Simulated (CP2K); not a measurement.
# A workflow on doublet PN+

Aim: energy and forces (doublet PN+, UPBE0/DZVP-MOLOPT-PBE0-GTH), then energy and gradient (singlet PN, PBE0/DZVP-MOLOPT-PBE0-GTH), then energy and gradient (doublet PN+, UPBE0/DZVP-MOLOPT-PBE0-GTH), then energy and forces (singlet PN, PBE0/DZVP-MOLOPT-PBE0-GTH), then energy and gradient (doublet PN+, UPBE0/DZVP-MOLOPT-PBE0-GTH), then energy and gradient (singlet PN, PBE0/DZVP-MOLOPT-PBE0-GTH), then energy and forces (doublet PN+, UPBE0/DZVP-MOLOPT-PBE0-GTH) of NP. The setting varied is the admm basis. 

Program for the calculation: CP2K 2026.2.

**1. The molecule**

The species is PN+ (2 atoms), meant as a doublet with charge +1. SMILES of the parent species: `N#P`. The bond length is the one measured for the parent species. That shape belongs to the parent species and isn't relaxed for this state.

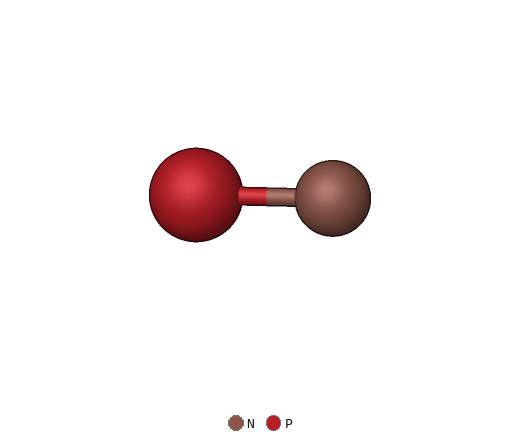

The structure, seen from a chosen angle (nitrogen brown, phosphorus red).

**2. Energy and forces at UPBE0/DZVP-MOLOPT-PBE0-GTH (core potential, admm exchange PBEX, admm type ADMM2) (run 1)**

File gas.inp:

```
&GLOBAL
 PROJECT gas
 RUN_TYPE ENERGY_FORCE
 PRINT_LEVEL MEDIUM
&END

&FORCE_EVAL
 METHOD QS
 &DFT
  BASIS_SET_FILE_NAME BASIS_MOLOPT_UZH
  BASIS_SET_FILE_NAME BASIS_ADMM_UZH
  POTENTIAL_FILE_NAME POTENTIAL_UZH
  CHARGE 1
  MULTIPLICITY 2
  UNRESTRICTED_KOHN_SHAM T
  &QS
   METHOD GPW
   EPS_DEFAULT 1.0E-10
  &END
  &MGRID
   CUTOFF 400
   REL_CUTOFF 50
   NGRIDS 4
  &END
  &POISSON
   PERIODIC NONE
   POISSON_SOLVER MULTIPOLE
  &END
  &SCF
   SCF_GUESS ATOMIC
   EPS_SCF 1.0E-06
   MAX_SCF 30
   &OT ON
    MINIMIZER DIIS
    PRECONDITIONER FULL_ALL
   &END
   &OUTER_SCF
    EPS_SCF 1.0E-06
    MAX_SCF 8
   &END
  &END
  &XC
   &XC_FUNCTIONAL
    &PBE
     SCALE_X 0.75
     SCALE_C 1.0
    &END
   &END
   &HF
    FRACTION 0.25
    &SCREENING
     EPS_SCHWARZ 1.0E-09
     SCREEN_ON_INITIAL_P F
    &END
    &INTERACTION_POTENTIAL
     POTENTIAL_TYPE COULOMB
    &END
    &MEMORY
     MAX_MEMORY 1750
    &END
   &END
  &END
  &AUXILIARY_DENSITY_MATRIX_METHOD
   ADMM_TYPE ADMM2
   EXCH_CORRECTION_FUNC PBEX
  &END
  &PRINT
   &MOMENTS
    PERIODIC F
    REFERENCE COM
    MAX_MOMENT 1
   &END
   &MO_CUBES
    NLUMO 1
    NHOMO -1
    WRITE_CUBE F
   &END
   &HIRSHFELD OFF
   &END
  &END
 &END
 &SUBSYS
  &CELL
   ABC [angstrom] 7 7 8.5
   PERIODIC NONE
  &END
  &COORD
   N      0.000000     0.000000     0.000000
   P      0.000000     0.000000     1.490866
  &END
  &TOPOLOGY
   &CENTER_COORDINATES
   &END
  &END
  &KIND N
   BASIS_SET ORB DZVP-MOLOPT-PBE0-GTH-q5
   BASIS_SET AUX_FIT admm-dz-q5
   POTENTIAL GTH-PBE0-q5
  &END
  &KIND P
   BASIS_SET ORB DZVP-MOLOPT-PBE0-GTH-q5
   BASIS_SET AUX_FIT admm-dz-q5
   POTENTIAL GTH-PBE0-q5
  &END
 &END
 &PRINT
  &FORCES ON
  &END
 &END
&END
```

Command:

```console
$ OMP_NUM_THREADS=2 cp2k.psmp -i gas.inp -o gas.out
```

Standard output, cut to the lines that bear on the results:

```text
CP2K| version string:                                       CP2K version 2026.2
[...]
 GLOBAL| Method name                                                        CP2K
[...]
 GLOBAL| Run type                                                   ENERGY_FORCE
[...]
 DFT| Spin unrestricted (spin-polarized) Kohn-Sham calculation               UKS
 DFT| Multiplicity                                                             2
[...]
 DFT| Charge                                                                   1
[...]
 FUNCTIONAL| PBE:
 QS| Method:                                                                 GPW
[...]
 QS| Density cutoff [a.u.]:                                                200.0
[...]
 QS| Relative density cutoff [a.u.]:                                        25.0
[...]
                             - Atoms:                                          2
[...]
                             - Spherical basis functions:                     26
[...]
 Number of electrons:                                                          5
[...]
     1 OT DIIS     0.15E+00    2.4     0.16661388       -14.9915019204 -1.50E+01
[...]
    14 OT DIIS     0.15E+00    1.9     0.00000085       -16.0150115129  9.73E-13
  *** SCF run converged in    14 steps ***
[...]
  Overlap energy of the core charge distribution:               0.00000015757141
  Self energy of the core charge distribution:                -41.95738579416538
  Core Hamiltonian energy:                                     10.14823213879835
  Hartree energy:                                              19.48069237323344
  Exchange-correlation energy:                                 -2.91605445075272
  Hartree-Fock Exchange energy:                                -0.77049593758999
  Total energy:                                               -16.01501151290490
[...]
                     Mulliken Population Analysis
 #  Atom  Element  Kind  Atomic population (alpha,beta) Net charge  Spin moment
       1     N        1         3.038165     1.971000    -0.009165     1.067165
       2     P        2         1.961835     2.029000     1.009165    -0.067165
 # Total charge and spin        5.000000     4.000000     1.000000     1.000000
[...]
  Dipole moment [Debye]
    X= -0.6333373E-04 Y= -0.1851456E-03 Z=  0.1924443E+01  Total=      1.9244431
[...]
 HOMO - LUMO gap [eV] :    3.498283
[...]
 ENERGY| Total FORCE_EVAL ( QS ) energy [hartree]            -16.015011512904941
 FORCES| Atomic forces [hartree/bohr]
 FORCES|   Atom     x               y               z               |f|
 FORCES|      1 -5.59649287E-07 -1.24321389E-06  1.47089756E-02   1.47089756E-02
 FORCES|      2  4.43380693E-07  8.97997478E-07 -1.46110136E-02   1.46110137E-02
 FORCES| Sum    -1.16268594E-07 -3.45216414E-07  9.79619252E-05
 FORCES| Total atomic force                                       9.79626024E-05
[...]
```

Run time: 89 s. Hardware: 2 threads of Intel Xeon Platinum 8259CL at 2.50GHz (Skylake/Cascade Lake), shared host; peak memory 0.86 GiB.

**3. Singlet neutral PN: energy and forces at PBE0/DZVP-MOLOPT-PBE0-GTH (core potential, admm exchange PBEX, admm type ADMM2) (run 2)**

File qs.inp:

```
&global
   project qs
   run_type ENERGY_FORCE
   print_level MEDIUM
&end global
&force_eval
   method QUICKSTEP
   &dft
      basis_set_file_name BASIS_MOLOPT_UZH
      basis_set_file_name BASIS_ADMM_UZH
      potential_file_name POTENTIAL_UZH
      &qs
         method GPW
         eps_default 1.0E-10
      &end qs
      &mgrid
         cutoff 400
         rel_cutoff 50
         ngrids 4
      &end mgrid
      &poisson
         periodic NONE
         poisson_solver MULTIPOLE
      &end poisson
      &scf
         scf_guess ATOMIC
         eps_scf 1.0E-06
         max_scf 80
         added_mos 5
         &diagonalization
            algorithm STANDARD
         &end diagonalization
         &mixing
            method DIRECT_P_MIXING
            alpha 0.4
         &end mixing
      &end scf
      &xc
         &xc_functional
            &pbe
               scale_x 0.75
               scale_c 1.0
            &end pbe
         &end xc_functional
         &hf
            fraction 0.25
            &screening
               eps_schwarz 1.0E-09
            &end screening
            &memory
               max_memory 1750
            &end memory
         &end hf
      &end xc
      &auxiliary_density_matrix_method
         admm_type ADMM2
         exch_correction_func PBEX
      &end auxiliary_density_matrix_method
      &print
         &moments
            periodic F
            reference COM
            max_moment 1
         &end moments
         &mo ON
            energies T
            occupation_numbers T
            ndigits 6
            &each
               qs_scf 0
            &end each
            add_last NUMERIC
         &end mo
         &hirshfeld OFF
         &end hirshfeld
      &end print
   &end dft
   &subsys
      &cell
         abc 7 7 8.5
         periodic NONE
      &end cell
      &coord
         N      0.000000     0.000000     0.000000
         P      0.000000     0.000000     1.490866
      &end coord
      &topology
         &center_coordinates
         &end center_coordinates
      &end topology
      &kind N
         basis_set ORB DZVP-MOLOPT-PBE0-GTH-q5
         basis_set AUX_FIT admm-dzp-q5
         potential GTH-PBE0-q5
      &end kind
      &kind P
         basis_set ORB DZVP-MOLOPT-PBE0-GTH-q5
         basis_set AUX_FIT admm-dzp-q5
         potential GTH-PBE0-q5
      &end kind
   &end subsys
   &print
      &forces ON
      &end forces
   &end print
&end force_eval
```

Command:

```console
$ OMP_NUM_THREADS=2 cp2k.psmp qs.inp > qs.out
```

Standard output, cut to the lines that bear on the results:

```text
CP2K| version string:                                       CP2K version 2026.2
[...]
 GLOBAL| Method name                                                        CP2K
[...]
 GLOBAL| Run type                                                   ENERGY_FORCE
[...]
 DFT| Spin restricted Kohn-Sham (RKS) calculation                            RKS
 DFT| Multiplicity                                                             1
[...]
 DFT| Charge                                                                   0
[...]
 FUNCTIONAL| PBE:
 QS| Method:                                                                 GPW
[...]
 QS| Density cutoff [a.u.]:                                                200.0
[...]
 QS| Relative density cutoff [a.u.]:                                        25.0
[...]
                             - Atoms:                                          2
[...]
                             - Spherical basis functions:                     26
[...]
 Number of electrons:                                                         10
[...]
     1 P_Mix/Diag. 0.40E+00    2.1     1.38025588       -15.1822497186 -1.52E+01
[...]
    14 DIIS/Diag.  0.67E-06    0.9     0.00000079       -16.4566237478 -1.12E-10
  *** SCF run converged in    14 steps ***
[...]
  Overlap energy of the core charge distribution:               0.00000015757141
  Self energy of the core charge distribution:                -41.95738579416538
  Core Hamiltonian energy:                                     10.50921372395517
  Hartree energy:                                              18.99888770494070
  Exchange-correlation energy:                                 -3.14457243199437
  Hartree-Fock Exchange energy:                                -0.86276710814495
  Total energy:                                               -16.45662374783743
[...]
 ENERGY| Total FORCE_EVAL ( QS ) energy [hartree]            -16.456623747838027
 FORCES| Atomic forces [hartree/bohr]
 FORCES|   Atom     x               y               z               |f|
 FORCES|      1  4.80082568E-08 -1.74559032E-08  7.71537811E-03   7.71537811E-03
 FORCES|      2 -4.79545551E-08  1.75379843E-08 -7.40156778E-03   7.40156778E-03
 FORCES| Sum     5.37017436E-11  8.20810595E-11  3.13810329E-04
 FORCES| Total atomic force                                       3.13810329E-04
[...]
```

Wall time 21 s (2 threads of Intel Xeon Platinum 8259CL at 2.50GHz (Skylake/Cascade Lake), shared host); peak memory 0.73 GiB.

(Part 1 of 2 ends here.)
